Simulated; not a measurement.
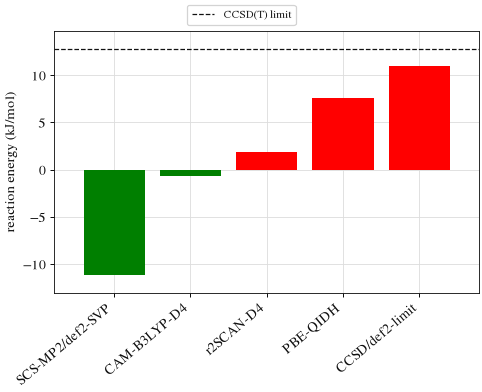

Electronic reaction energy of CH₄Cl₂Si ([SiH3]C(Cl)Cl) + H₂O (O) → CH₅ClOSi (OC([SiH3])Cl) + HCl (Cl) (SMILES in brackets) at several levels (functionals in def2-TZVPP unless a basis is named), isolated molecules at PBE0-D4 triple-zeta geometries, minima by their frequencies, no zero-point or thermal terms. The line is frozen-core CCSD(T) at the basis limit (MP2 extrapolated from triple and quadruple zeta, plus CCSD(T) less MP2 in a smaller set). PBE-QIDH holds a correlation term that converges slowly with the basis, so part of the distance to the limit is basis error. No dispersion term is added to PBE-QIDH. The distance of SCS-MP2/def2-SVP to the limit includes basis error. The limit lies 7.1 kJ/mol from CCSD(T)/def2-TZVPP, so the line itself is uncertain by a part of that.

**What range do the values span, the line included?**

From −11.1 kJ/mol (SCS-MP2/def2-SVP) to 12.8 kJ/mol (CCSD(T) limit).

**What do zero-point energy and temperature add?**

Zero-point change −2.3 kJ/mol; at 298.15 K and 1 bar the CCSD(T) limit plus thermal terms gives an enthalpy of reaction of 9.4 and a free energy of 11.8 kJ/mol (harmonic PBE0-D4 modes, ideal gas).
